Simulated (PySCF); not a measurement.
# C₃H₁₂ClNSi₂ (SMILES CC(C)N([SiH3])[SiH2]Cl): what the fields show

```xyz
19

C    -1.3459   -0.4343    1.2653
C    -0.8409   -0.1840   -0.1543
C    -1.4285    1.1010   -0.7284
N     0.6181   -0.1899   -0.2096
Si    1.3588   -1.6477   -0.8262
Si    1.4922    1.1814    0.3732
Cl    3.3026    0.5781    1.0019
H    -0.8983   -1.3420    1.6619
H    -1.0835    0.3950    1.9165
H    -2.4274   -0.5484    1.2629
H    -1.1871   -1.0156   -0.7792
H    -2.5088    1.0079   -0.8137
H    -1.0150    1.2885   -1.7159
H    -1.2012    1.9503   -0.0899
H     0.5486   -2.0626   -1.9742
H     2.7155   -1.3317   -1.2466
H     1.3398   -2.6893    0.2066
H     0.8413    1.7877    1.5322
H     1.7100    2.1649   -0.6899
```

Geometry: GFN2-xTB.

All numbers below come from PySCF 2.14.0, PBE0/pcSseg-1, SCF density, gas phase, non-relativistic.

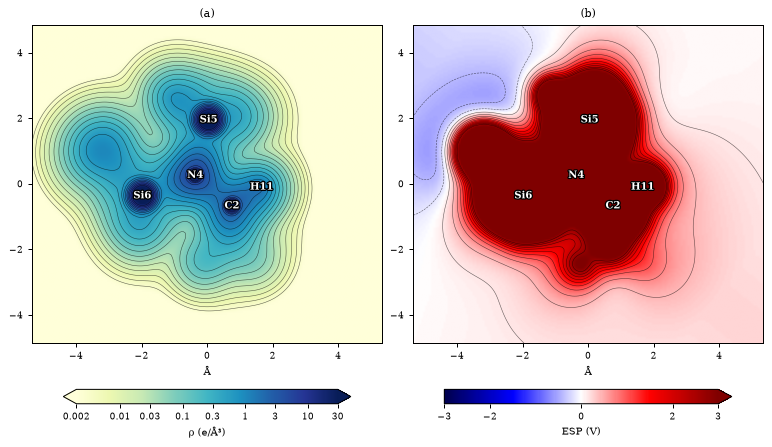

Figure 1. (a) electron density; (b) molecular electrostatic potential on the plane of atoms Si5, N4 and Si6.

Describe what can be read from this map.

- The section cuts through C, N, Si and H sites.
- C–N (1.46 Å): ρ is about 1.8 e/Å³ halfway.
- Si–N (1.73 Å): the density is about 1.1 e/Å³ at the midpoint.
- C–H (1.10 Å): the density is about 2 e/Å³ at the midpoint.
- In this plane, outside the dense part of the molecule, the potential is most negative (−0.6 V) near Cl7, which lies off the plane.

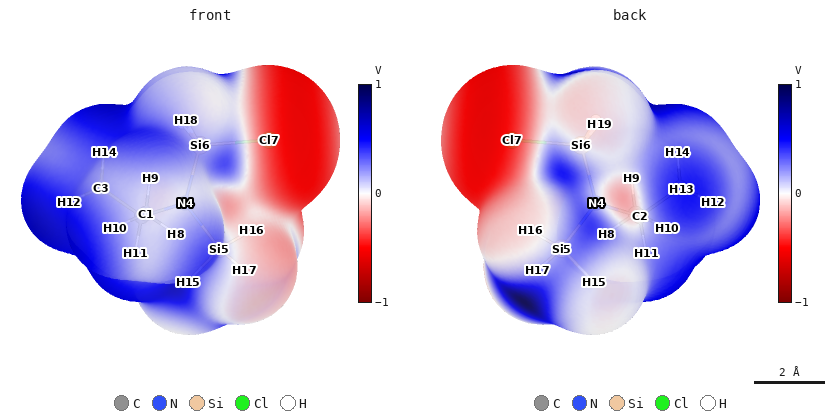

Figure 2. The electrostatic potential painted on the density surface at 0.001 e/bohr³, seen from the front and from behind; the colour scale runs from red (negative) to blue (positive).

Which sites attract a positive test charge, and which a negative one?

A positive charge is drawn to the negative regions and a negative charge to the positive ones. The most negative region (about −0.6 V, or −14 kcal/mol for a unit charge) lies over Cl7, the most positive (about +0.9 V, or +21 kcal/mol for a unit charge) over Si5.

How polar is the molecule by this calculation?

Its dipole moment is 2.30 D.

Cost: the PBE0/pcSseg-1 NMR shielding run behind this (19 atoms in its input) took 79 s (wall time) on one thread of Arm Neoverse N1, with a peak memory of 0.91 GiB. The host was shared with other jobs, which can slow a run.
